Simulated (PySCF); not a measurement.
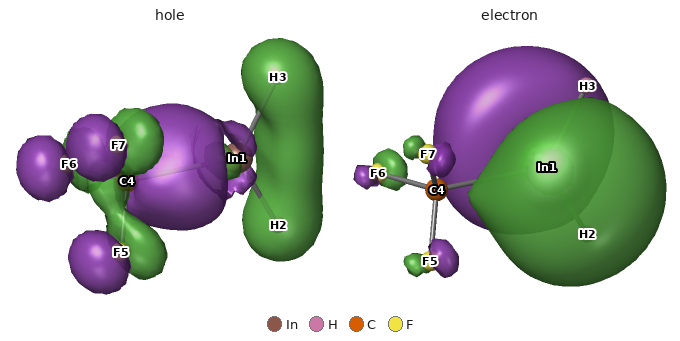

InH2(CF3) (CH2F3In). Leading natural transition orbital pair of S₁ (TDA singlet states); the surfaces enclose about 78 % of each orbital's density.

Level of theory: B3LYP/def2-TZVP (PySCF), at a geometry from GFN2-xTB. Core potentials replace the inner electrons of In; spin–orbit coupling isn't included. No frequency check shows the geometry to be a minimum. GFN2-xTB bond lengths at metals and heavier atoms can be off by up to 0.1 Å and shapes distorted, which carries into these values. Without diffuse functions Rydberg states are missing, so the states' numbers hold for this basis only.

Input

```python
import numpy as np
from pyscf import gto, scf, dft, tdscf
from pyscf.scf import atom_ks, atom_hf
from scipy.linalg import block_diag

def solve(mol, dm0=None, hcore=None):
    mf = (dft.UKS if mol.spin else dft.RKS)(mol, xc='b3lyp')
    mf.grids.level = 3
    mf = mf.density_fit(auxbasis='def2-universal-jkfit')
    mf.conv_tol, mf.max_cycle = 1e-8, 80
    if hcore is not None:
        mf.get_hcore = lambda *args: hcore
    mf.kernel(dm0)
    if not mf.converged:
        mf = mf.newton().run(mf.mo_coeff, mf.mo_occ, max_cycle=30)
    assert mf.converged, 'SCF not converged'
    return mf

mol = gto.M(atom='''
In    -1.03392    -0.00004     0.01430
H     -1.83785    -1.52806    -0.03171
H     -1.83227     1.53242    -0.03011
C      1.22096     0.00005     0.01850
F      1.68414    -1.05994    -0.69371
F      1.84688    -0.05149     1.21602
F      1.69190     1.11111    -0.60564
''', basis='def2-tzvp', ecp={'In': 'def2-tzvp'}, charge=0, spin=0, verbose=4)
mf = solve(mol)
td = mf.TDA()
td.nstates, td.singlet, td.conv_tol = 4, True, 1e-5
td.kernel()
td.analyze()
x, y = np.array([p[0] for p in td.xy]), np.array([p[1] + 0 * p[0] for p in td.xy])
f, mu = td.oscillator_strength(), td.transition_dipole()
nto = [td.get_nto(state=i + 1, verbose=4) for i in range(len(td.e))]
# spherically averaged free atoms, for the promolecule
atom_ks.AtomSphAverageRKS.init_guess_by_vsap = lambda self, mol=None: self.init_guess_by_minao(mol)  # core potentials
atm = atom_ks.get_atm_nrks(mol, xc='b3lyp')
pro = block_diag(*[(atm[a[0]][2] * atm[a[0]][3]) @ atm[a[0]][2].T for a in mol._atom])
np.savez('result.npz', e=td.e, f=f, ok=td.converged, w=[n[0] for n in nto], nto=[n[1] for n in nto], x=x, y=y, c=mf.mo_coeff, occ=mf.mo_occ, eps=mf.mo_energy, pro=pro, mu=mu)
```

Launched as:

```sh
OMP_NUM_THREADS=1 python input.py
```

The run took 3.7 min on 1 thread of Intel(R) Xeon(R) Platinum 8259CL CPU @ 2.50GHz (Skylake/Cascade Lake) (shared host), peak memory 0.88 GiB.

### Give its energy and the atoms that hole and electron lie on.

4.36 eV (284 nm), f = 0.000 (very weak); the leading pair carries 100 %; hole on C4 (31 %), In1 (25 %) and F5, F6 and F7 (10 % each), electron on In1 (83 %); their centroids lie 1.3 Å apart. In canonical orbitals it is mainly HOMO → LUMO (100 %). The HOMO–LUMO gap is 5.37 eV.
